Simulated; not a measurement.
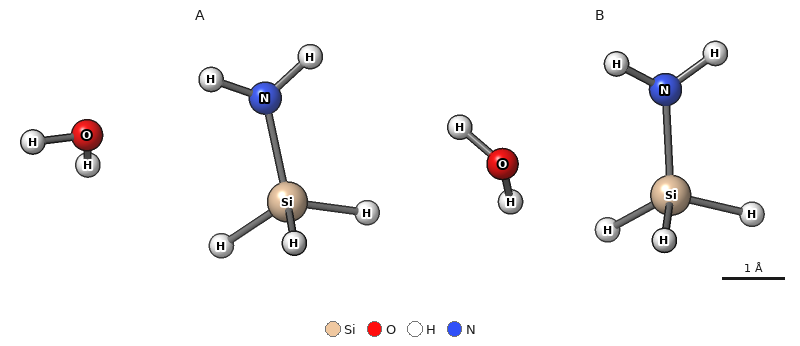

Two geometries of SiNH7O, drawn at one scale. One is the start of a relaxation, the other its converged end. A ball-and-stick model, seen at a tilt.

Computed with RKS PBE0-D4/def2-SVPD. (no spin polarisation; force threshold 0.03 eV/Å; at most 50 steps)

Which geometry has the lower energy?

Answer. Structure A is the relaxed one. The run was meant to prepare an end point of a later path (reaction) calculation, from a guessed geometry; whether the relaxed structure still is that end point isn't judged here. The atom that moves furthest after the best rigid fit is an H atom (0.77 Å). By element the largest moves are H 0.77 Å, O 0.58 Å, Si 0.29 Å, N 0.15 Å. Some distances before and after: H–Si 1.475 → 1.497 Å, H–O 0.982 → 0.962 Å, H–Si 1.496 → 1.500 Å. Bond angles that change, for instance: N–Si–H 112.3° → 108.8°, H–N–H 114.6° → 112.2°, Si–N–H 122.8° → 120.4°. The energy falls by 2.35 kcal/mol in 18 accepted moves (23 points after the start). Largest force component: 0.87 eV/Å at the start, 0.011 eV/Å at the end. The line search rejected the trial steps at points 2, 5, 8, 14, 16 of the run, counted from 0. The forces were under the threshold at step 15 (counted from 0), but the run went on from there.

Run time: a run of the PBE0-D4/def2-SVPD relaxation behind this (10 atoms in its input) needed 31 s (wall time) on 4 threads of Arm Neoverse V1, with a peak memory of 0.24 GiB. Launch command: `dft run input.yaml --threads 4 --pin off --max-ram 5120MiB --backend cpu --events-out ev --progress --plain --runs-dir out`. The host was shared with other jobs. The program was a development build.
